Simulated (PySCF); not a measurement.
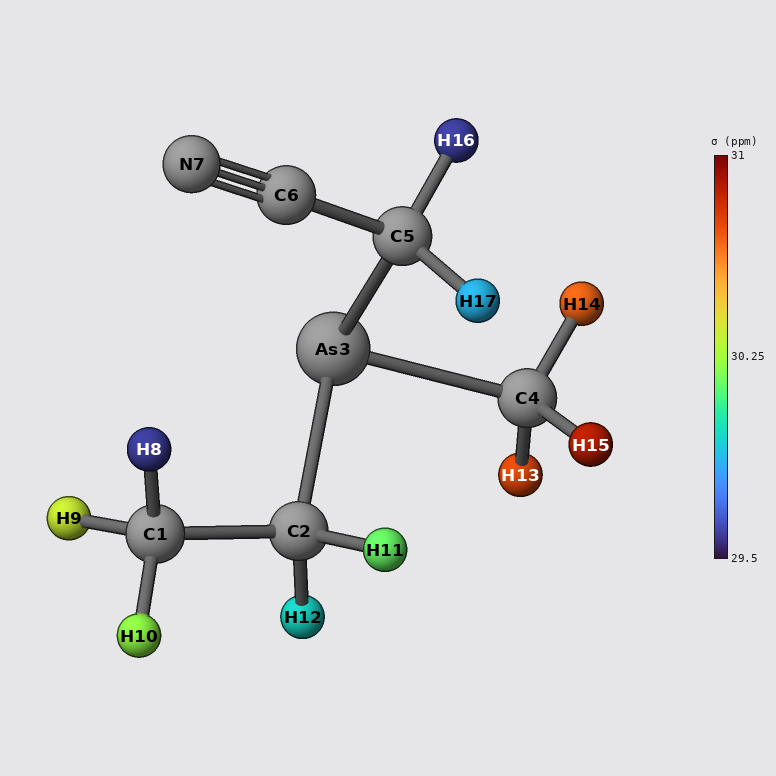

Atoms are coloured by their isotropic NMR shieldings (H only, the others grey). The computed structure is the end point of a GFN2-xTB optimisation. No frequency run is at hand to confirm it as a minimum. Method: GIAO PBE0/pcSseg-1 NMR shielding, non-relativistic, gas phase (PySCF 2.14.0).

List the isotropic NMR shieldings of the H atoms.

```tsv
atom	σ (ppm)
H8	29.60
H9	30.34
H10	30.22
H11	30.15
H12	29.96
H13	30.74
H14	30.67
H15	30.86
H16	29.60
H17	29.87
```

The geometry is semi-empirical. Around As such bond lengths and angles can be off by a tenth of an ångström or more and by several degrees, and values that hang on the shape move with them.

The PBE0/pcSseg-1 NMR shielding run behind this (17 atoms in its input) took 30 s (wall time) on one thread of Arm Neoverse V1, with a peak memory of 0.88 GiB. The host was shared, so the time is rough.
